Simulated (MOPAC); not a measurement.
**Run report: C3H8Zn, geometry relaxation (part 1 of 3)**

The run: geometry relaxation of C3H8Zn, SMILES C[CH](C)[ZnH]. Method and program: AM1, closed shell (MOPAC 23.2.5).

The atoms were displaced at random from an optimised geometry.

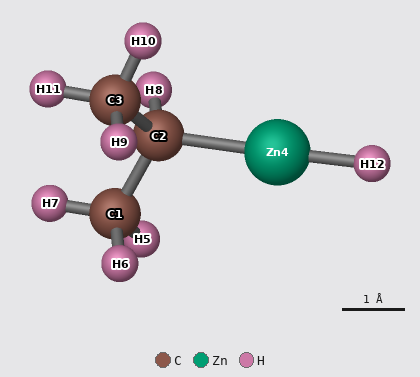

Fig. 1: The input geometry (ball-and-stick view, seen at a tilt; atoms are numbered from 1 in the order of the input). Sticks mark near contacts. Bond lengths as drawn: C–C 1.53 Å, C–H 1.08 to 1.12 Å, C–Zn 1.96 Å and H–Zn 1.56 Å.

**Results in brief**

- outcome: converged
- total energy: −19.273061 hartree
- dispersion energy: 0.000000 hartree
- heat of formation: 25.60 kcal/mol
- basis functions: 24
- largest force: 0.000 eV/Å
- HOMO: −9.44 eV
- LUMO: 1.31 eV
- dipole moment: 0.38 D
- hardware: 1 thread of Arm Neoverse N1, 98 GiB of memory available, shared host
- peak memory: 0.074 GiB

**Notes**

MOPAC's energies along a path are heats of formation.

**The input (run.mop)**
```
AM1 CYCLES=300 PRECISE GNORM=0.02 EF DISP MULLIK THREADS=1 AUX(PRECISION=6)
AM1 optimise

C     -0.111104     0.793306    -1.128702
C      0.059518    -0.391795    -0.182316
C      0.984785    -0.015602     0.982334
Zn    -1.657991    -1.123925     0.422750
H     -0.714071     0.558139    -1.997697
H     -0.628375     1.635714    -0.614329
H      0.840640     1.169085    -1.481116
H      0.540550    -1.190953    -0.755008
H      0.560742     0.759791     1.596670
H      1.182949    -0.888626     1.631226
H      1.973142     0.359284     0.610377
H     -3.004821    -1.729581     0.916691
```

Launched with:
```bash
mopac run.mop
```

**What the program printed**
```
MOPAC v23.2.5
AM1 CALCULATION RESULTS

 *  AM1        - The AM1 Hamiltonian to be used
 *  PRECISE    - TIGHTER CRITERIA TO BE USED
 *  EF         - USE EF ROUTINE FOR MINIMUM SEARCH
 *  THREADS=1  - MULTI-THREADING NOT USED
 *  CYCLES=    - DO A MAXIMUM OF 300 STEPS
 *  GNORM      - EXIT WHEN GRADIENT NORM DROPS BELOW 0.020
 *  AUX        - OUTPUT AUXILIARY INFORMATION
 *  DISP       - PRINT DISPERSION AND HYDROGEN BOND ENERGIES
 *  MULLIK     - THE MULLIKEN ANALYSIS TO BE PERFORMED
AM1 CYCLES=300 PRECISE GNORM=0.02 EF DISP MULLIK THREADS=1 AUX(PRECISION=6)
 AM1 optimise

   ATOM   CHEMICAL          X               Y               Z
  NUMBER   SYMBOL      (ANGSTROMS)     (ANGSTROMS)     (ANGSTROMS)

     1       C         -0.11110400  *   0.79330600  *  -1.12870200  *
     2       C          0.05951800  *  -0.39179500  *  -0.18231600  *
     3       C          0.98478500  *  -0.01560200  *   0.98233400  *
     4      Zn         -1.65799100  *  -1.12392500  *   0.42275000  *
     5       H         -0.71407100  *   0.55813900  *  -1.99769700  *
     6       H         -0.62837500  *   1.63571400  *  -0.61432900  *
     7       H          0.84064000  *   1.16908500  *  -1.48111600  *
     8       H          0.54055000  *  -1.19095300  *  -0.75500800  *
     9       H          0.56074200  *   0.75979100  *   1.59667000  *
    10       H          1.18294900  *  -0.88862600  *   1.63122600  *
    11       H          1.97314200  *   0.35928400  *   0.61037700  *
    12       H         -3.00482100  *  -1.72958100  *   0.91669100  *

          CARTESIAN COORDINATES

    NO.       ATOM           X           Y           Z

     1         C         -0.1111      0.7933     -1.1287
     2         C          0.0595     -0.3918     -0.1823
     3         C          0.9848     -0.0156      0.9823
     4        Zn         -1.6580     -1.1239      0.4228
     5         H         -0.7141      0.5581     -1.9977
     6         H         -0.6284      1.6357     -0.6143
     7         H          0.8406      1.1691     -1.4811
     8         H          0.5405     -1.1910     -0.7550
     9         H          0.5607      0.7598      1.5967
    10         H          1.1829     -0.8886      1.6312
    11         H          1.9731      0.3593      0.6104
    12         H         -3.0048     -1.7296      0.9167

           Empirical Formula: C3 H8 Zn  =    12 atoms

      MOLECULAR POINT GROUP   :   Cs

      RHF CALCULATION, NO. OF DOUBLY OCCUPIED LEVELS = 11

          Geometry optimization using EF

          DIAGONAL MATRIX USED AS START HESSIAN
```

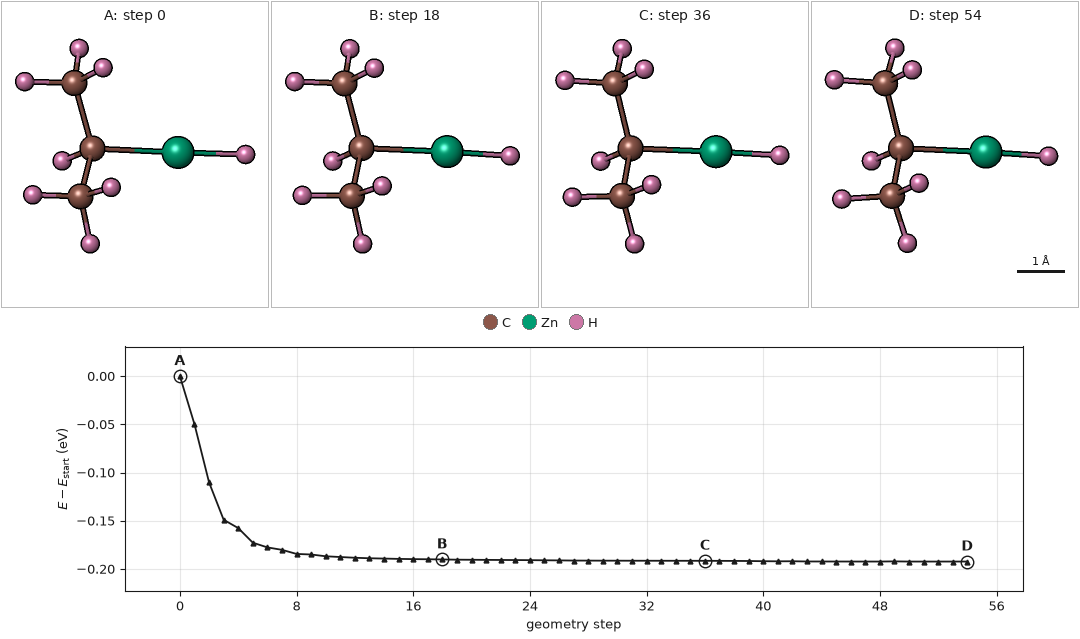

Fig. 2: Frames of the relaxation (ball-and-stick view, seen at a tilt) above the curves, on which the letters mark them (steps are counted from 0).

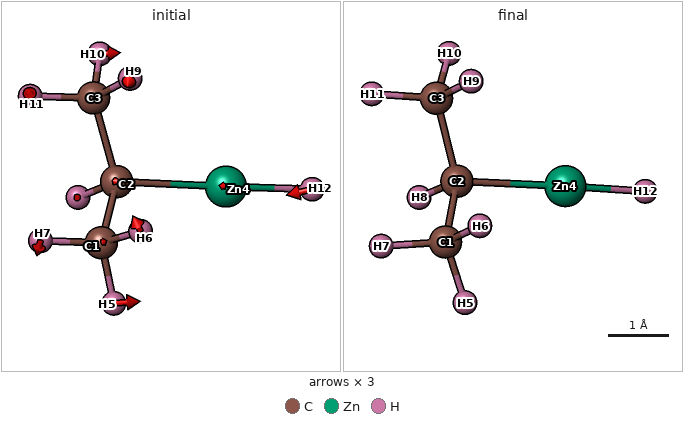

Fig. 3: Before (left) and after (right) the relaxation, at one scale (ball-and-stick view, seen at a tilt). The red arrows give the displacements, magnified 3 times. The largest moves after the best rigid fit, 0.16 Å, are those of H5 and H12. By element the largest moves are H 0.16 Å, Zn 0.04 Å, C 0.04 Å. Distances before and after: Zn4–H12 1.557 → 1.469 Å, C1–H5 1.084 → 1.120 Å, C2–H8 1.095 → 1.127 Å, C1–C2 1.526 → 1.506 Å. Among the angles that change: Zn4–C2–H8 105.9° → 103.2°, C1–C2–H8 107.0° → 109.6°, H5–C1–H6 106.0° → 108.4°. After 54 geometry steps the energy has fallen by 0.192 eV. The largest force component goes from 1.6 to 0.00032 eV/Å. (Atoms are counted from 1 in the order of the input.)

```
 CYCLE:     1 TIME:   0.008 TIME LEFT:  2.00D  GRAD.:    95.781 HEAT:  30.03449
 CYCLE:     2 TIME:   0.008 TIME LEFT:  2.00D  GRAD.:    88.257 HEAT:  28.88363
 CYCLE:     3 TIME:   0.000 TIME LEFT:  2.00D  GRAD.:    60.579 HEAT:  27.49216
 CYCLE:     4 TIME:   0.008 TIME LEFT:  2.00D  GRAD.:    36.493 HEAT:  26.59897
 CYCLE:     5 TIME:   0.000 TIME LEFT:  2.00D  GRAD.:    36.745 HEAT:  26.40017
 CYCLE:     6 TIME:   0.008 TIME LEFT:  2.00D  GRAD.:    16.905 HEAT:  26.05119
 CYCLE:     7 TIME:   0.000 TIME LEFT:  2.00D  GRAD.:    10.457 HEAT:  25.93814
 CYCLE:     8 TIME:   0.008 TIME LEFT:  2.00D  GRAD.:    12.909 HEAT:  25.87965
 CYCLE:     9 TIME:   0.000 TIME LEFT:  2.00D  GRAD.:     7.447 HEAT:  25.78194
 CYCLE:    10 TIME:   0.008 TIME LEFT:  2.00D  GRAD.:     9.496 HEAT:  25.76841
 CYCLE:    11 TIME:   0.000 TIME LEFT:  2.00D  GRAD.:     5.356 HEAT:  25.72581
 CYCLE:    12 TIME:   0.000 TIME LEFT:  2.00D  GRAD.:     4.923 HEAT:  25.70802
 CYCLE:    13 TIME:   0.008 TIME LEFT:  2.00D  GRAD.:     3.112 HEAT:  25.69039
 CYCLE:    14 TIME:   0.000 TIME LEFT:  2.00D  GRAD.:     3.090 HEAT:  25.67847
 CYCLE:    15 TIME:   0.000 TIME LEFT:  2.00D  GRAD.:     2.477 HEAT:  25.67087
 CYCLE:    16 TIME:   0.008 TIME LEFT:  2.00D  GRAD.:     1.849 HEAT:  25.66324
 CYCLE:    17 TIME:   0.000 TIME LEFT:  2.00D  GRAD.:     1.536 HEAT:  25.65781
 CYCLE:    18 TIME:   0.000 TIME LEFT:  2.00D  GRAD.:     1.580 HEAT:  25.65469
 CYCLE:    19 TIME:   0.008 TIME LEFT:  2.00D  GRAD.:     1.407 HEAT:  25.64982
 CYCLE:    20 TIME:   0.000 TIME LEFT:  2.00D  GRAD.:     1.154 HEAT:  25.64440
 CYCLE:    21 TIME:   0.000 TIME LEFT:  2.00D  GRAD.:     1.052 HEAT:  25.64227
 CYCLE:    22 TIME:   0.008 TIME LEFT:  2.00D  GRAD.:     1.013 HEAT:  25.63955
 CYCLE:    23 TIME:   0.000 TIME LEFT:  2.00D  GRAD.:     1.027 HEAT:  25.63763
 CYCLE:    24 TIME:   0.008 TIME LEFT:  2.00D  GRAD.:     1.073 HEAT:  25.63552
 CYCLE:    25 TIME:   0.000 TIME LEFT:  2.00D  GRAD.:     1.140 HEAT:  25.63332
 CYCLE:    26 TIME:   0.000 TIME LEFT:  2.00D  GRAD.:     1.285 HEAT:  25.62982
 CYCLE:    27 TIME:   0.008 TIME LEFT:  2.00D  GRAD.:     1.109 HEAT:  25.62734
 CYCLE:    28 TIME:   0.000 TIME LEFT:  2.00D  GRAD.:     0.925 HEAT:  25.62330
 CYCLE:    29 TIME:   0.000 TIME LEFT:  2.00D  GRAD.:     0.681 HEAT:  25.62226
 CYCLE:    30 TIME:   0.008 TIME LEFT:  2.00D  GRAD.:     0.621 HEAT:  25.62084
 CYCLE:    31 TIME:   0.000 TIME LEFT:  2.00D  GRAD.:     0.504 HEAT:  25.62035
 CYCLE:    32 TIME:   0.008 TIME LEFT:  2.00D  GRAD.:     0.430 HEAT:  25.61947
 CYCLE:    33 TIME:   0.000 TIME LEFT:  2.00D  GRAD.:     0.363 HEAT:  25.61912
 CYCLE:    34 TIME:   0.000 TIME LEFT:  2.00D  GRAD.:     0.355 HEAT:  25.61855
 CYCLE:    35 TIME:   0.008 TIME LEFT:  2.00D  GRAD.:     0.345 HEAT:  25.61813
 CYCLE:    36 TIME:   0.000 TIME LEFT:  2.00D  GRAD.:     0.452 HEAT:  25.61770
 CYCLE:    37 TIME:   0.000 TIME LEFT:  2.00D  GRAD.:     0.434 HEAT:  25.61733
 CYCLE:    38 TIME:   0.008 TIME LEFT:  2.00D  GRAD.:     0.585 HEAT:  25.61619
 CYCLE:    39 TIME:   0.008 TIME LEFT:  2.00D  GRAD.:     0.612 HEAT:  25.61485
 CYCLE:    40 TIME:   0.000 TIME LEFT:  2.00D  GRAD.:     1.950 HEAT:  25.61281
 CYCLE:    41 TIME:   0.008 TIME LEFT:  2.00D  GRAD.:     0.760 HEAT:  25.60808
 CYCLE:    42 TIME:   0.000 TIME LEFT:  2.00D  GRAD.:     0.632 HEAT:  25.60528
 CYCLE:    43 TIME:   0.008 TIME LEFT:  2.00D  GRAD.:     2.176 HEAT:  25.60704
 CYCLE:    44 TIME:   0.000 TIME LEFT:  2.00D  GRAD.:     0.517 HEAT:  25.60145
 CYCLE:    45 TIME:   0.008 TIME LEFT:  2.00D  GRAD.:     0.371 HEAT:  25.60095
 CYCLE:    46 TIME:   0.000 TIME LEFT:  2.00D  GRAD.:     0.907 HEAT:  25.60063
 CYCLE:    47 TIME:   0.008 TIME LEFT:  2.00D  GRAD.:     0.406 HEAT:  25.60005
 CYCLE:    48 TIME:   0.000 TIME LEFT:  2.00D  GRAD.:     0.288 HEAT:  25.59980
 CYCLE:    49 TIME:   0.000 TIME LEFT:  2.00D  GRAD.:     0.181 HEAT:  25.59963
 CYCLE:    50 TIME:   0.008 TIME LEFT:  2.00D  GRAD.:     1.801 HEAT:  25.60405
 CYCLE:    51 TIME:   0.008 TIME LEFT:  2.00D  GRAD.:     0.087 HEAT:  25.59952
 CYCLE:    52 TIME:   0.000 TIME LEFT:  2.00D  GRAD.:     0.100 HEAT:  25.59955
 CYCLE:    53 TIME:   0.000 TIME LEFT:  2.00D  GRAD.:     0.060 HEAT:  25.59952
 CYCLE:    54 TIME:   0.008 TIME LEFT:  2.00D  GRAD.:     0.357 HEAT:  25.59983
 CYCLE:    55 TIME:   0.000 TIME LEFT:  2.00D  GRAD.:     0.016 HEAT:  25.59951

     GRADIENT =  0.01553 IS LESS THAN CUTOFF =  0.02000

 -------------------------------------------------------------------------------
 AM1 CYCLES=300 PRECISE GNORM=0.02 EF DISP MULLIK THREADS=1 AUX(PRECISION=6)
 AM1 optimise

     GEOMETRY OPTIMISED USING EIGENVECTOR FOLLOWING (EF).
     SCF FIELD WAS ACHIEVED

                              AM1 CALCULATION

          FINAL HEAT OF FORMATION =         25.59951 KCAL/MOL =     107.10837 KJ/MOL

          TOTAL ENERGY            =     -12094.02823 KCAL/MOL = ELECTRONIC ENERGY + CORE-CORE REPULSION
          ENERGY OF ATOMS         =      12119.62775 KCAL/MOL
                              SUM =         25.59951 KCAL/MOL
          DISPERSION ENERGY       =          0.00000 KCAL/MOL
                              SUM =         25.59951 KCAL/MOL = FINAL HEAT OF FORMATION

          TOTAL ENERGY            =       -524.44670 EV
          ELECTRONIC ENERGY       =      -1811.73076 EV
          CORE-CORE REPULSION     =       1287.28406 EV
          COSMO AREA              =        115.76 SQUARE ANGSTROMS
          COSMO VOLUME            =         97.23 CUBIC ANGSTROMS

          GRADIENT NORM           =          0.01553          =       0.00448 PER ATOM
          IONIZATION POTENTIAL    =          9.439737 EV
          HOMO LUMO ENERGIES (EV) =         -9.440  1.306
          NO. OF FILLED LEVELS    =         11
          MOLECULAR WEIGHT        =        109.4762         POINT GROUP:  Cs

          MOLECULAR DIMENSIONS (Angstroms)

            Atom       Atom       Distance
            H    12    H    11     5.27439
            H    10    H     5     4.18853
            H     8    H     9     2.81798

          SCF CALCULATIONS        =         61

          WALL-CLOCK TIME         =      0.195 SECONDS
          COMPUTATION TIME        =      0.185 SECONDS

   ATOM   CHEMICAL          X               Y               Z
  NUMBER   SYMBOL      (ANGSTROMS)     (ANGSTROMS)     (ANGSTROMS)

     1       C         -0.14283115  *   0.79325251  *  -1.10491136  *
     2       C          0.07860115  *  -0.37747730  *  -0.18453538  *
     3       C          0.95862135  *  -0.02387316  *   0.98438772  *
     4      Zn         -1.62922964  *  -1.11482571  *   0.41512428  *
     5       H         -0.85647852  *   0.53128497  *  -1.92795227  *
     6       H         -0.54975090  *   1.67689088  *  -0.55120831  *
     7       H          0.82070840  *   1.11112524  *  -1.57865903  *
     8       H          0.53902283  *  -1.22964912  *  -0.76039863  *
     9       H          0.55225454  *   0.85116497  *   1.55190179  *
    10       H          1.06012583  *  -0.88786443  *   1.69014541  *
    11       H          1.98613852  *   0.25270968  *   0.63550572  *
    12       H         -2.89894271  *  -1.72678377  *   0.82734185  *

                             CARTESIAN COORDINATES

   1    C       -0.142831154     0.793252515    -1.104911360
   2    C        0.078601154    -0.377477296    -0.184535380
   3    C        0.958621351    -0.023873161     0.984387719
   4   Zn       -1.629229639    -1.114825708     0.415124281
   5    H       -0.856478525     0.531284973    -1.927952273
   6    H       -0.549750895     1.676890884    -0.551208308
   7    H        0.820708405     1.111125245    -1.578659030
   8    H        0.539022831    -1.229649121    -0.760398630
   9    H        0.552254537     0.851164968     1.551901787
  10    H        1.060125829    -0.887864432     1.690145407
  11    H        1.986138516     0.252709685     0.635505720
  12    H       -2.898942710    -1.726783767     0.827341850

           Empirical Formula: C3 H8 Zn  =    12 atoms

      MOLECULAR POINT GROUP   :   Cs

                  EIGENVALUES
 -35.24274 -27.69823 -21.22118 -15.26974 -14.71204 -13.76066 -12.77922 -12.27791
 -11.88385 -11.62444  -9.43974   1.30594   3.79604   3.81714   4.14705   4.45934
   4.48616   4.68538   5.04540   5.06442   5.34170   5.41219   5.44209   6.24712

              NET ATOMIC CHARGES AND DIPOLE CONTRIBUTIONS

  ATOM NO.   TYPE          CHARGE      No. of ELECS.   s-Pop       p-Pop
    1          C          -0.169393        4.1694     1.21418     2.95522
    2          C          -0.378449        4.3784     1.22846     3.14999
    3          C          -0.169016        4.1690     1.21423     2.95479
    4         Zn           0.439787        1.5602     0.91508     0.64513
    5          H           0.058324        0.9417     0.94168
    6          H           0.062978        0.9370     0.93702
    7          H           0.065165        0.9348     0.93483
    8          H           0.086943        0.9131     0.91306
    9          H           0.062692        0.9373     0.93731
   10          H           0.058482        0.9415     0.94152
   11          H           0.064880        0.9351     0.93512
   12          H          -0.182394        1.1824     1.18239
 DIPOLE           X         Y         Z       TOTAL
 POINT-CHG.    -0.548    -0.206     0.209     0.622
 HYBRID         0.879     0.364    -0.314     1.002
 SUM            0.331     0.158    -0.105     0.382

          ATOMIC ORBITAL ELECTRON POPULATIONS

     Atom    s        px        py        pz
    1  C   1.21418   1.00517   0.97159   0.97845
    2  C   1.22846   1.17199   0.98914   0.98886
    3  C   1.21423   0.98813   0.99344   0.97322
    4 Zn   0.91508   0.44211   0.12531   0.07771
    5  H   0.94168
    6  H   0.93702
    7  H   0.93483
    8  H   0.91306
    9  H   0.93731
   10  H   0.94152
   11  H   0.93512
   12  H   1.18239

           MULLIKEN POPULATION ANALYSIS

        MULLIKEN POPULATIONS AND CHARGES

      NO.  ATOM   POPULATION      CHARGE
        1    C     4.308035     -0.308035
        2    C     4.561078     -0.561078
        3    C     4.307221     -0.307221
        4   Zn     1.256320      0.743680
        5    H     0.906624      0.093376
        6    H     0.897780      0.102220
        7    H     0.890095      0.109905
        8    H     0.890047      0.109953
        9    H     0.898104      0.101896
       10    H     0.906070      0.093930
       11    H     0.890463      0.109537
       12    H     1.288163     -0.288163

          Chemical-Potential Equalization

          Energy                    =                  NaN   kcal/mol
          Pot(1)                    =                  NaN   eV
          Dipole correction(1)      =                  NaN   au

 *                    *
 * JOB ENDED NORMALLY *
 *                    *

 TOTAL JOB TIME:             0.20 SECONDS

 == MOPAC DONE ==
```

**Trajectory as extended XYZ (Å, eV, eV/Å), 39 of the 55 frames kept, from step=0 to step=54**
```
12
Properties=species:S:1:pos:R:3:forces:R:3 step=0 energy=1.30242
C    -0.1111    0.7933   -1.1287   -0.6398  -0.3560   1.6430
C     0.0595   -0.3918   -0.1823    0.4013   1.3843   0.4506
C     0.9848   -0.0156    0.9823   -0.1262  -0.8199  -1.3769
Zn   -1.6580   -1.1239    0.4228   -0.6872  -0.2658   0.3094
H    -0.7141    0.5581   -1.9977   -0.6902  -0.5550  -1.0159
H    -0.6284    1.6357   -0.6143   -0.0663   0.2370   0.2703
H     0.8406    1.1691   -1.4811    1.2535   0.3287  -0.3222
H     0.5405   -1.1910   -0.7550    0.3307  -0.9286  -0.4378
H     0.5607    0.7598    1.5967   -0.6687   1.1378   0.7704
H     1.1829   -0.8886    1.6312    0.0842  -0.4782   0.1904
H     1.9731    0.3593    0.6104   -0.0465  -0.0588  -0.1515
H    -3.0048   -1.7296    0.9167    0.8553   0.3743  -0.3300
```
